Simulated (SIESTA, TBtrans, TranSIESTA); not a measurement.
# 7 atomic layers of AlAs(001), As-terminated, between Al(100) leads (relaxed at zero bias, lead layers held): electron transport

Which level of theory is enough for the transmission of 7 atomic layers of AlAs(001), As-terminated, between Al(100) leads (relaxed at zero bias, lead layers held)? The current runs along the third cell vector; the first and last atoms are layers of the leads.

Main program and level: SIESTA 5.4.2, TranSIESTA 5.4.2 and TBtrans 5.4.2; PBE, numerical atomic orbitals (DZP), PseudoDojo norm-conserving files converted to PSML; other levels are named step by step, in the first sound run; inputs show where later runs differ.

## Step 1: The starting structure

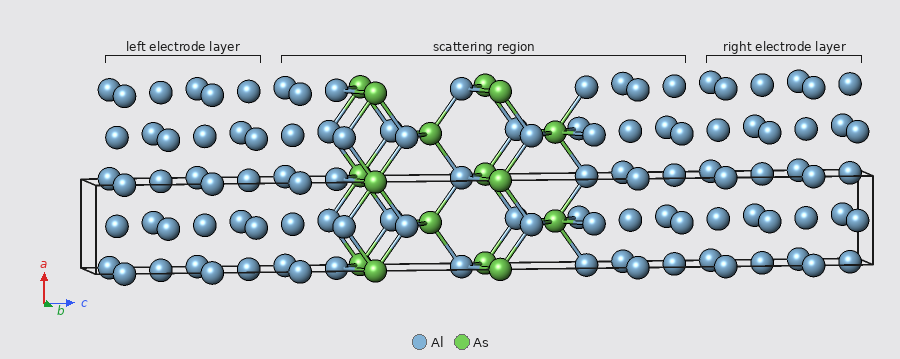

The cell as given, from the side, with the c axis across the page (aluminium light blue, arsenic green). 2×1×1 cells are drawn. Some periodic images of atoms are drawn too.

The cell holds 33 atoms: 29 Al and 4 As. Cell: a = 4.040 Å, b = 4.040 Å, c = 35.735 Å, α = 90.0°, β = 90.0°, γ = 90.0°. Regions: left electrode layer, 8 atoms (8 Al); scattering region, 17 atoms (13 Al and 4 As); right electrode layer, 8 atoms (8 Al). The structure's axis is c.

## Step 2: Relaxing the channel

The cell was put together by a script, and a conductance hangs on how the channel binds, so the channel relaxes first, in a cell of fixed length. The input lists the atoms that are held; the electrode layers are among them, since they must match the electrode run.

File RELAX.fdf:

```
SystemLabel RELAX
NumberOfAtoms 33
NumberOfSpecies 2
%block ChemicalSpeciesLabel
  1 13 Al
  2 33 As
%endblock ChemicalSpeciesLabel
LatticeConstant 1.0 Ang
%block LatticeVectors
  4.040000 0.000000 0.000000
  0.000000 4.040000 0.000000
  0.000000 0.000000 35.734878
%endblock LatticeVectors
AtomicCoordinatesFormat Ang
%block AtomicCoordinatesAndAtomicSpecies
  0.000000 0.000000 1.010000 1
  2.020000 2.020000 1.010000 1
  2.020000 0.000000 3.030000 1
  0.000000 2.020000 3.030000 1
  0.000000 0.000000 5.050000 1
  2.020000 2.020000 5.050000 1
  2.020000 0.000000 7.070000 1
  0.000000 2.020000 7.070000 1
  0.000000 0.000000 9.090000 1
  2.020000 2.020000 9.090000 1
  2.020000 0.000000 11.110000 1
  0.000000 2.020000 11.110000 1
  0.000000 0.000000 12.548749 2
  2.020000 0.000000 13.984979 1
  2.020000 2.020000 15.421209 2
  0.000000 2.020000 16.857439 1
  0.000000 0.000000 18.293669 2
  2.020000 0.000000 19.729899 1
  2.020000 2.020000 21.166129 2
  2.020000 0.000000 22.604878 1
  0.000000 2.020000 22.604878 1
  0.000000 0.000000 24.624878 1
  2.020000 2.020000 24.624878 1
  2.020000 0.000000 26.644878 1
  0.000000 2.020000 26.644878 1
  0.000000 0.000000 28.664878 1
  2.020000 2.020000 28.664878 1
  2.020000 0.000000 30.684878 1
  0.000000 2.020000 30.684878 1
  0.000000 0.000000 32.704878 1
  2.020000 2.020000 32.704878 1
  2.020000 0.000000 34.724878 1
  0.000000 2.020000 34.724878 1
%endblock AtomicCoordinatesAndAtomicSpecies
XC.Functional GGA
XC.Authors PBE
PAO.BasisSize DZP
PAO.EnergyShift 0.01 Ry
PAO.SplitNorm 0.15
Mesh.Cutoff 250 Ry
ElectronicTemperature 800 K
Spin non-polarized
MaxSCFIterations 70
SCF.MustConverge true
SCF.DM.Tolerance 0.001
SCF.H.Tolerance 0.01 eV
SCF.Mixer.Method Pulay
SCF.Mixer.Weight 0.05
SCF.Mixer.History 10
WriteMullikenPop 1
%block kgrid.MonkhorstPack
  4 0 0 0.0
  0 4 0 0.0
  0 0 1 0.0
%endblock kgrid.MonkhorstPack
Diag.ParallelOverK true
MD.TypeOfRun Broyden
MD.Steps 16
MD.MaxForceTol 0.08 eV/Ang
MD.MaxDispl 0.15 Ang
Geometry.Must.Converge false
WriteForces true
WriteMDXmol true
%block Geometry.Constraints
  atom [1 -- 8]
  atom [26 -- 33]
%endblock Geometry.Constraints
```

Started as:

```bash
> OMP_NUM_THREADS=1 mpirun -n 4 siesta RELAX.fdf > relax.out
```

Log:

```text
[set-up: chosen lines alone; mixer, timer, moment and ruler lines and repeats of a warning are left out throughout]
                           *  WELCOME TO SIESTA  *
reinit: Reading from file RELAX.fdf
reinit: System Label: RELAX
Semicore shell(s) with 10 electrons included in the valence for As
%block PAO.Basis                 # Define Basis set
# WARNING: This information might be incomplete!
Al                    2                    # Species label, number of l-shells
 n=3   0   2                         # n, l, Nzeta
   6.130      4.449
   1.000      1.000
 n=3   1   2 P   1                   # n, l, Nzeta, Polarization, NzetaPol
   7.969      5.883
   1.000      1.000
As                    4                    # Species label, number of l-shells
 n=4   0   2                         # n, l, Nzeta
   4.878      3.442
   1.000      1.000
 n=4   1   2                         # n, l, Nzeta
   6.330      4.543
   1.000      1.000
 n=3   2   1                         # n, l, Nzeta
   2.547
   1.000
 n=4   2   1                         # n, l, Nzeta
   6.330
   1.000
%endblock PAO.Basis
siesta: System type = bulk
initatomlists: Number of atoms, orbitals, and projectors:     33   449   594
redata: Spin configuration                          = none
redata: Mesh Cutoff                                 =   250.0000 Ry
redata: Max. number of SCF Iter                     =       70
Total number of electrons:   147.000000
siesta: k-grid: Number of k-points = 11
  [ 1 -- 8 ]
  [ 26 -- 33 ]
                        Begin Broyden opt. move =      0
Attempting to read DM from file... Failed...
InitMesh: MESH = 40 x 40 x 360 = 576000
InitMesh: Mesh cutoff (required, used) =   250.000   270.931 Ry
[...]
iscf     Eharris(eV)        E_KS(eV)     FreeEng(eV)     dDmax    Ef(eV) dHmax(eV)
   scf:    1   -13127.498113   -13314.154131   -13314.324184  1.656702 -4.522419 44.152907
   scf:    2   -10344.978051   -12488.285352   -12488.543843  0.365298 -4.066294196.384733
   scf:    3   -13225.787428   -13360.845904   -13361.025142  0.322065 -4.371454 16.117060
   scf:    4   -13368.280353   -13365.969537   -13366.156478  0.014433 -4.336575  4.969569
   scf:    5   -13365.391706   -13366.388425   -13366.583527  0.020339 -4.294067  3.286509
   scf:    6   -13366.657178   -13366.615851   -13366.809900  0.007138 -4.307973  1.187782
   scf:    7   -13366.619057   -13366.620824   -13366.815157  0.001087 -4.308517  1.267786
   scf:    8   -13366.616299   -13366.634294   -13366.830998  0.006839 -4.308908  1.134495
   scf:    9   -13366.630196   -13366.666448   -13366.863227  0.011572 -4.327279  1.075116
   scf:   10   -13366.672606   -13366.674022   -13366.870468  0.002110 -4.321782  0.568338
   scf:   11   -13366.675185   -13366.680435   -13366.877442  0.009654 -4.327813  0.261963
   scf:   12   -13366.682573   -13366.682726   -13366.879580  0.001135 -4.327841  0.116918
[... 142 or more further cycles, with the geometry moves between them ...]
   scf:    3   -21552.407845   -13329.093900   -13329.256306 24.869478 -4.516693 37.587700
   scf:    4   -13358.202440   -13355.346400   -13355.511558  0.070652 -4.454665 23.445647
   scf:    5   -13369.161244   -13367.325991   -13367.491952  0.064006 -4.426831  4.952080
   scf:    6   -13368.198080   -13367.964071   -13368.130661  0.021740 -4.414862  1.474005
   scf:    7   -13367.997066   -13368.030696   -13368.198004  0.006323 -4.409304  0.664362
   scf:    8   -13368.032942   -13368.036576   -13368.203565  0.004034 -4.410506  0.260447
   scf:    9   -13368.024402   -13368.032151   -13368.198977  0.001660 -4.409943  0.505145
   scf:   10   -13368.037537   -13368.038463   -13368.205535  0.002110 -4.408141  0.128041
   scf:   11   -13368.020054   -13368.032866   -13368.199640  0.002391 -4.409252  0.489451
   scf:   12   -13368.039746   -13368.036805   -13368.203671  0.000820 -4.408651  0.299278
   scf:   13   -13368.038988   -13368.038992   -13368.206007  0.001494 -4.408280  0.014337
   scf:   14   -13368.038978   -13368.038987   -13368.206012  0.000110 -4.408248  0.008764
SCF Convergence by DM+H criterion
max |DM_out - DM_in|         :     0.0001098238
max |H_out - H_in|      (eV) :     0.0087641503
SCF cycle converged after 14 iterations
[...]
siesta: E_KS(eV) =           -13368.0390
[...]
Max    0.068583    constrained
[...]
outcoor: Relaxed atomic coordinates (Ang):
[...]
siesta: Final energy (eV):
siesta:  Band Struct. =   -2591.433396
siesta:       Kinetic =    8984.892055
siesta:       Hartree =   16288.027815
siesta:         Edftu =       0.000000
siesta:       Eso     =       0.000000
siesta:    Ext. field =       0.000000
siesta:         Exch. =   -3190.333067
siesta:         Corr. =    -256.587493
siesta:     Bulk bias =       0.000000
siesta:   Exch.-corr. =   -3446.920560
siesta:  Ion-electron =  -41542.445499
siesta:       Ion-ion =    6348.407201
siesta:       Ekinion =       0.000000
siesta: D3 dispersion =       0.000000
siesta:         Total =  -13368.038987
siesta:         Fermi =      -4.408248
[...]
WARNING: BASIS_ENTHALPY and BASIS_HARRIS_ENTHALPY files are deprecated. They will be removed in future releases.
[...]
Job completed
Job completed
```

Wall time 16 min (4 MPI ranks of Arm Neoverse V1, shared host); peak memory 1.7 GiB.

Step by step:

| step | energy less that of the first step (eV) |
| --- | --- |
| 1 | 0.0000 |
| 2 | -0.4612 |
| 3 | -1.0372 |
| 4 | -1.1566 |
| 5 | -1.2238 |
| 6 | -1.2710 |
| 7 | -1.2281 |
| 8 | -1.3281 |
| 9 | -1.3424 |
| 10 | -1.3448 |

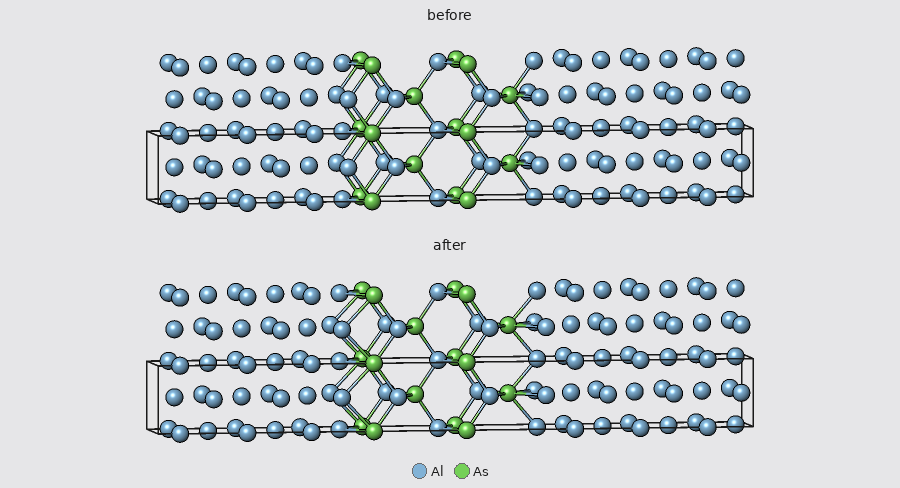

Before and after, at one scale.

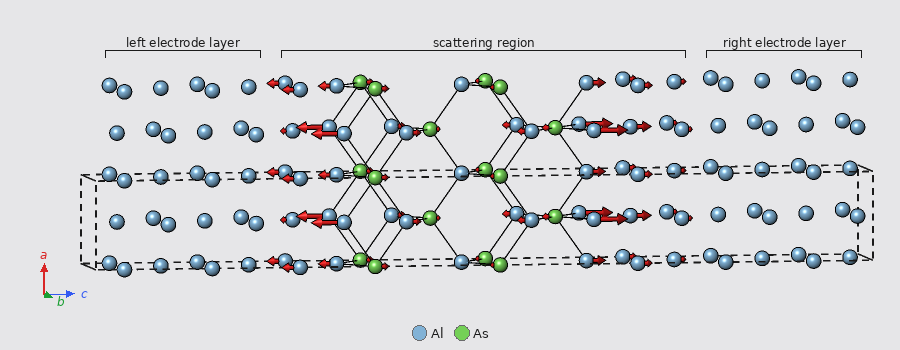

Displacements in the relaxation, exaggerated; the longest in the cell stands for 0.39 Å. 2×1×1 cells are drawn. Some periodic images of atoms are drawn too.

The atoms that moved most (Å):

| atom | dx | dy | dz | length |
| --- | --- | --- | --- | --- |
| Al20 | 0.000 | 0.000 | 0.390 | 0.390 |
| Al11 | 0.000 | 0.000 | -0.377 | 0.377 |
| Al23 | 0.000 | 0.000 | 0.213 | 0.213 |
| Al21 | 0.000 | 0.000 | 0.186 | 0.186 |
| Al9 | 0.000 | 0.000 | -0.177 | 0.177 |
| Al12 | 0.000 | 0.000 | -0.176 | 0.176 |
| Al14 | 0.000 | 0.000 | 0.121 | 0.121 |
| Al22 | 0.000 | 0.000 | 0.120 | 0.120 |

Final coordinates:

```cif
data_structure
_symmetry_space_group_name_H-M 'P 1'
_symmetry_Int_Tables_number 1
_cell_length_a 4.0400
_cell_length_b 4.0400
_cell_length_c 35.7349
_cell_angle_alpha 90.000
_cell_angle_beta 90.000
_cell_angle_gamma 90.000
_cell_volume 583.25
loop_
_atom_site_label
_atom_site_type_symbol
_atom_site_fract_x
_atom_site_fract_y
_atom_site_fract_z
_atom_site_occupancy
Al1 Al 0.00000 0.00000 0.02826 1
Al2 Al 0.50000 0.50000 0.02826 1
Al3 Al 0.50000 0.00000 0.08479 1
Al4 Al 0.00000 0.50000 0.08479 1
Al5 Al 0.00000 0.00000 0.14132 1
Al6 Al 0.50000 0.50000 0.14132 1
Al7 Al 0.50000 0.00000 0.19785 1
Al8 Al 0.00000 0.50000 0.19785 1
Al9 Al 0.00000 0.00000 0.24942 1
Al10 Al 0.50000 0.50000 0.25180 1
Al11 Al 0.50000 0.00000 0.30034 1
Al12 Al 0.00000 0.50000 0.30596 1
As13 As 0.00000 0.00000 0.35423 1
Al14 Al 0.50000 0.00000 0.39475 1
As15 As 0.50000 0.50000 0.43319 1
Al16 Al 0.00000 0.50000 0.47175 1
As17 As 0.00000 0.00000 0.51025 1
Al18 Al 0.50000 0.00000 0.54881 1
As19 As 0.50000 0.50000 0.58941 1
Al20 Al 0.50000 0.00000 0.64348 1
Al21 Al 0.00000 0.50000 0.63778 1
Al22 Al 0.00000 0.00000 0.69246 1
Al23 Al 0.50000 0.50000 0.69505 1
Al24 Al 0.50000 0.00000 0.74750 1
Al25 Al 0.00000 0.50000 0.74789 1
Al26 Al 0.00000 0.00000 0.80215 1
Al27 Al 0.50000 0.50000 0.80215 1
Al28 Al 0.50000 0.00000 0.85868 1
Al29 Al 0.00000 0.50000 0.85868 1
Al30 Al 0.00000 0.00000 0.91521 1
Al31 Al 0.50000 0.50000 0.91521 1
Al32 Al 0.50000 0.00000 0.97174 1
Al33 Al 0.00000 0.50000 0.97174 1
```

This step gave:

```yaml
free_energy: -13368.2060 eV
fermi_energy: -4.408 eV
orbitals: 449
largest_force_component_on_a_free_atom: 0.06858 eV/Å
geometry_steps: 11
```

The path lists 10 of the run's 11 geometries; the energy of the last one is missing from the table. From the first geometry to the last the energy changes by -1.36 eV.

## Step 3: One principal layer of the lead

This step: PBE, numerical atomic orbitals (DZP), PseudoDojo norm-conserving files converted to PSML; periodic bulk run (SIESTA 5.4.2).

System of this step: principal layer of the lead. It takes space group Fm-3m (No. 225, cubic). The conventional cell has a = 4.040 Å, b = 4.040 Å, c = 4.040 Å, α = 90.00°, β = 90.00°, γ = 90.00°. Nearest to Al lie 12 Al at 2.86 Å.

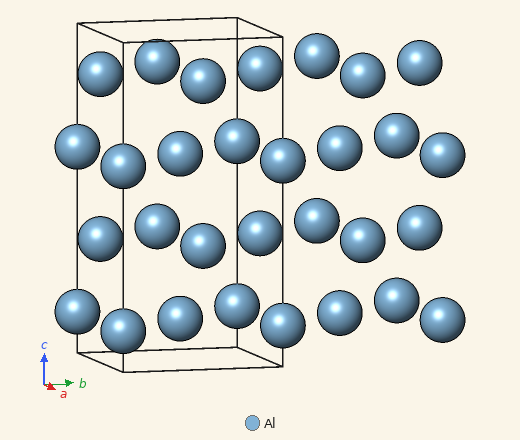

The cell of this step (aluminium light blue). 1×2×1 cells are drawn. Some periodic images of atoms are drawn too.

First the electrode alone: a periodic run of one principal layer, saved for the self-energies. Its Fermi level is the reference for all that follows.

File ELEC.fdf:

```
SystemLabel ELEC
NumberOfAtoms 8
NumberOfSpecies 2
%block ChemicalSpeciesLabel
  1 13 Al
  2 33 As
%endblock ChemicalSpeciesLabel
LatticeConstant 1.0 Ang
%block LatticeVectors
  4.040000 0.000000 0.000000
  0.000000 4.040000 0.000000
  0.000000 0.000000 8.080000
%endblock LatticeVectors
AtomicCoordinatesFormat Ang
%block AtomicCoordinatesAndAtomicSpecies
  0.000000 0.000000 1.010000 1
  2.020000 2.020000 1.010000 1
  2.020000 0.000000 3.030000 1
  0.000000 2.020000 3.030000 1
  0.000000 0.000000 5.050000 1
  2.020000 2.020000 5.050000 1
  2.020000 0.000000 7.070000 1
  0.000000 2.020000 7.070000 1
%endblock AtomicCoordinatesAndAtomicSpecies
XC.Functional GGA
XC.Authors PBE
PAO.BasisSize DZP
PAO.EnergyShift 0.01 Ry
PAO.SplitNorm 0.15
Mesh.Cutoff 250 Ry
ElectronicTemperature 300 K
Spin non-polarized
MaxSCFIterations 200
SCF.MustConverge true
SCF.DM.Tolerance 0.0001
SCF.H.Tolerance 0.001 eV
SCF.Mixer.Method Pulay
SCF.Mixer.Weight 0.05
SCF.Mixer.History 10
WriteMullikenPop 1
%block kgrid.MonkhorstPack
  6 0 0 0.0
  0 6 0 0.0
  0 0 12 0.0
%endblock kgrid.MonkhorstPack
Diag.ParallelOverK true
TS.HS.Save true
TS.DE.Save true
```

Started as:

```bash
> OMP_NUM_THREADS=1 mpirun -n 4 siesta ELEC.fdf > dzp.lead.out
```

Log:

```text
[set-up: chosen lines alone; mixer, timer, moment and ruler lines and repeats of a warning are left out throughout]
                           *  WELCOME TO SIESTA  *
reinit: Reading from file ELEC.fdf
reinit: System Label: ELEC
Semicore shell(s) with 10 electrons included in the valence for As
%block PAO.Basis                 # Define Basis set
# WARNING: This information might be incomplete!
Al                    2                    # Species label, number of l-shells
 n=3   0   2                         # n, l, Nzeta
   6.130      4.449
   1.000      1.000
 n=3   1   2 P   1                   # n, l, Nzeta, Polarization, NzetaPol
   7.969      5.883
   1.000      1.000
As                    4                    # Species label, number of l-shells
 n=4   0   2                         # n, l, Nzeta
   4.878      3.442
   1.000      1.000
 n=4   1   2                         # n, l, Nzeta
   6.330      4.543
   1.000      1.000
 n=3   2   1                         # n, l, Nzeta
   2.547
   1.000
 n=4   2   1                         # n, l, Nzeta
   6.330
   1.000
%endblock PAO.Basis
siesta: System type = bulk
initatomlists: Number of atoms, orbitals, and projectors:      8   104   144
redata: Spin configuration                          = none
redata: Mesh Cutoff                                 =   250.0000 Ry
redata: Max. number of SCF Iter                     =      200
Total number of electrons:    24.000000
siesta: k-grid: Number of k-points = 240
Attempting to read DM from file... Failed...
InitMesh: MESH = 40 x 40 x 80 = 128000
InitMesh: Mesh cutoff (required, used) =   250.000   270.931 Ry
[...]
iscf     Eharris(eV)        E_KS(eV)     FreeEng(eV)     dDmax    Ef(eV) dHmax(eV)
   scf:    1     -481.147453     -503.927967     -503.934784  1.649032 -4.636095  0.067310
   scf:    2     -503.929776     -503.928872     -503.935675  0.001825 -4.638046  0.063763
   scf:    3     -503.944680     -503.936961     -503.943513  0.031350 -4.674438  0.000718
   scf:    4     -503.936961     -503.936961     -503.943513  0.000088 -4.674454  0.000393
SCF Convergence by DM+H criterion
max |DM_out - DM_in|         :     0.0000877021
max |H_out - H_in|      (eV) :     0.0003925627
SCF cycle converged after 4 iterations
[...]
siesta: E_KS(eV) =             -503.9370
[...]
Max    0.000000    constrained
[...]
siesta: Final energy (eV):
siesta:  Band Struct. =    -218.886643
siesta:       Kinetic =     184.733382
siesta:       Hartree =       0.758934
siesta:         Edftu =       0.000000
siesta:       Eso     =       0.000000
siesta:    Ext. field =       0.000000
siesta:         Exch. =    -201.165648
siesta:         Corr. =     -34.619771
siesta:     Bulk bias =       0.000000
siesta:   Exch.-corr. =    -235.785420
siesta:  Ion-electron =    -168.999287
siesta:       Ion-ion =    -284.644571
siesta:       Ekinion =       0.000000
siesta: D3 dispersion =       0.000000
siesta:         Total =    -503.936961
siesta:         Fermi =      -4.674454
[...]
WARNING: BASIS_ENTHALPY and BASIS_HARRIS_ENTHALPY files are deprecated. They will be removed in future releases.
[...]
Mulliken Atomic Populations:
Atom #   charge [q] valence [e]  Species
     1     0.000000    3.000000  Al
     2     0.000000    3.000000  Al
     3     0.000000    3.000000  Al
     4    -0.000000    3.000000  Al
     5     0.000000    3.000000  Al
     6    -0.000000    3.000000  Al
     7    -0.000000    3.000000  Al
     8    -0.000000    3.000000  Al
--------------------
 Total     0.000000
[...]
Job completed
Job completed
```

It took 15 s on 4 MPI ranks; peak memory 0.86 GiB.

Numbers from this step:

```yaml
free_energy: -503.9435 eV
fermi_energy: -4.674 eV
orbitals: 104
largest_coupling_past_the_next_principal_layer: 0 eV
```

SIESTA lists orbital radii in bohr. The longest on the lead's atoms, 7.97 bohr, is 4.22 Å, so two such orbitals overlap up to 8.43 Å; the nearest atoms of layers two apart are 10.30 Å apart. The projectors of the pseudopotentials let the Hamiltonian reach a little farther than the overlap.

The open system couples each principal layer to its neighbours alone. The stored Hamiltonian has no element past the next layer.

[end of part 1 of 3]

[Logs are printed without paths, hosts, clocks, repeated set-up lines and the standing remarks that a program may print on its own settings, such as how far it seeks lower states.]

[Hosts, paths, dates, database ids (printed as entryN), source tags and the programs' standing remarks are cut or masked in the printed files.]

[The hand estimate by Mott's formula is printed only where it lies within 25 % of the full integral.]
